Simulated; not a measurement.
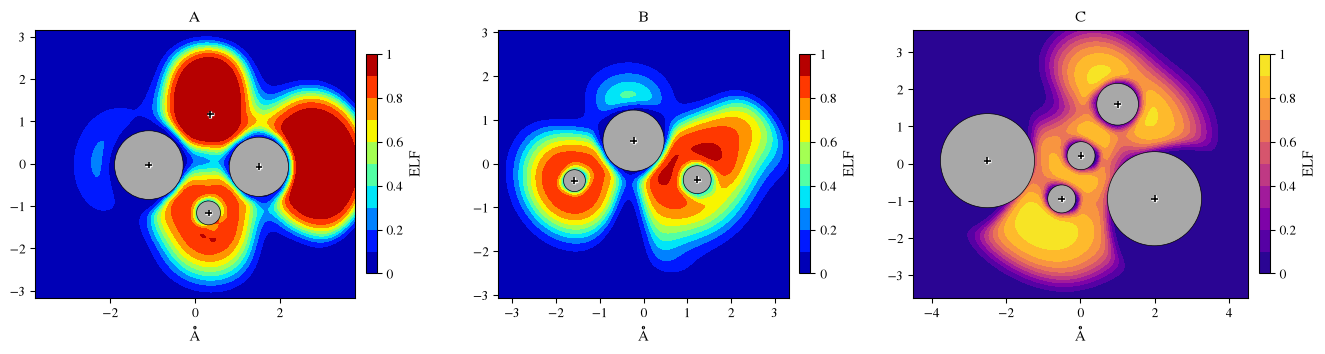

The electron localisation function of 3 systems, each on a plane through atoms (crosses mark nuclei in the plane; grey discs cover the cores).

Level of theory: isolated molecule in a Gaussian basis; Kohn-Sham density functional theory, functional PBE0.

System 1: FH$_{4}$NSi (SMILES N[SiH2]F), the plane of atoms F1, Si3 and N2. Geometry: B3LYP-D3(BJ)/6-311G**.

| atom | x (Å) | y (Å) | z (Å) |
| --- | --- | --- | --- |
| F | 0.6583 | -0.6544 | 1.7026 |
| N | -0.9202 | 0.0789 | -0.4959 |
| Si | -0.3785 | 0.4380 | 1.0807 |
| H | -1.5527 | 0.4454 | 1.9761 |
| H | 0.3558 | 1.7182 | 1.0305 |
| H | -0.3412 | 0.2348 | -1.3071 |
| H | -1.6255 | -0.6209 | -0.6707 |

System 2: AlH$_{3}$OSi, the plane of atoms O2, Al1 and H5. Geometry: B3LYP-D4/def2-TZVP.

```xyz
6

Al    0.0128   -1.0399    0.3781
O    -1.2449   -0.2853   -0.6728
Si   -0.3278    0.8207   -1.4007
H    -0.0102   -0.5747    1.8819
H     1.0109    0.2790   -0.5181
H     0.5875   -2.4073   -0.1494
```

System 3: C$_{2}$Na$_{2}$S, the molecular plane. Geometry: r2SCAN-D4/def2-SVP.

```yaml
atoms:
  - { symbol: C, position_ang: [0.5593, -0.4051, -0.5827] }
  - { symbol: C, position_ang: [0.7967, -1.4134, 0.1594] }
  - { symbol: Na, position_ang: [-1.6318, -0.9157, -0.1490] }
  - { symbol: Na, position_ang: [2.9757, -1.0085, -0.1998] }
  - { symbol: S, position_ang: [-0.0774, 0.8674, -1.5102] }
```

> Which map belongs to which system?

Panel A is system 2, AlH$_{3}$OSi: the plane holds Al, O, Si and H. Si–O (1.61 Å): the ELF peaks at about 0.85 between the atoms, as expected for a polar covalent bond. Panel B is system 1, FH$_{4}$NSi: the plane holds F, N and Si. Si–F (1.63 Å): the ELF peaks at about 0.85 in the valence shell of F, 0.6 Å from its nucleus, and is about 0.50 at the midpoint. Panel C is system 3, C$_{2}$Na$_{2}$S: the plane holds C, Na and S. C–C (1.27 Å): the ELF peaks at about 0.90 between the atoms; a multiple bond.

Run times: 3 timed runs behind this (inputs of 5 to 7 atoms) needed 2.3 to 6.9 s of wall time each, on 2 threads of Arm Neoverse V1. Launch command: `dft run input.yaml --threads 2 --pin off --max-ram 4350MiB --events-out events.jsonl --progress --plain --runs-dir runs`. The hosts were shared, and the program was a development build.
